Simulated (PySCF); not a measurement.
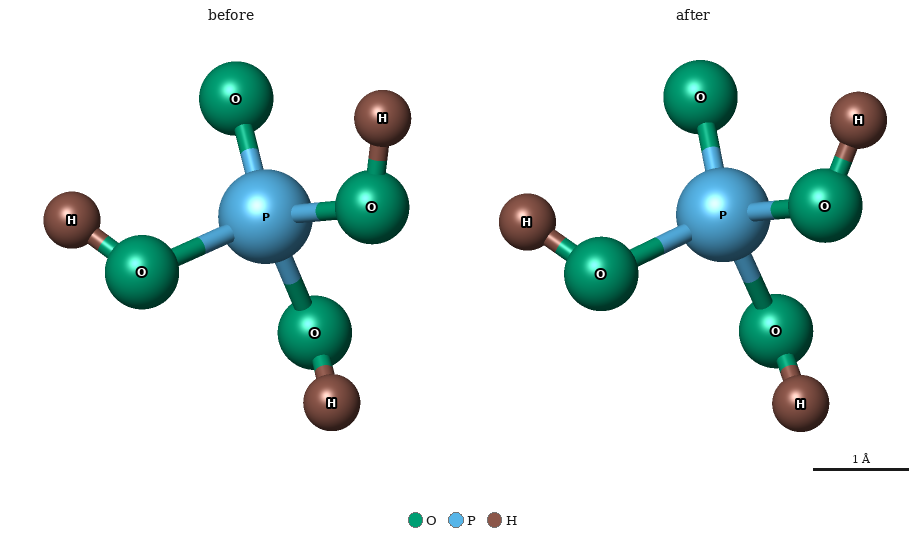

The structure of PH₃O₄ before (left) and after (right) a relaxation, at one scale.

The picture is a ball-and-stick view, seen at a tilt.

The start comes from GFN2-xTB. Its atoms were then displaced at random by about 0.01 Å.

These are results of PySCF 2.14.0, density-fitted response routines, PBE0-D3(BJ)/def2-SVP geometry optimisation, gas phase, not measurements. 

**Describe what moved and what it gained.**

The energy falls by 0.065 eV in 4 geometry steps. An H atom moves most after the best rigid fit: 0.18 Å. Largest moves by element: H 0.18 Å, O 0.13 Å, P 0.06 Å. Among the contacts that change: H–O 0.937 → 0.965 Å, O–P 1.579 → 1.600 Å, O–P 1.632 → 1.611 Å, H–O 0.970 → 0.966 Å. Among the angles between lasting bonds that change: P–O–H 109.7° → 113.5°, O–P–O 112.1° → 115.6°, O–P–O 116.9° → 114.9°.

Run time: the PBE0-D3(BJ)/def2-SVP geometry optimisation behind this (8 atoms in its input) needed 13 s of wall time on one thread of Arm Neoverse V1, with a peak memory of 0.39 GiB. The host was shared, so the time is rough.
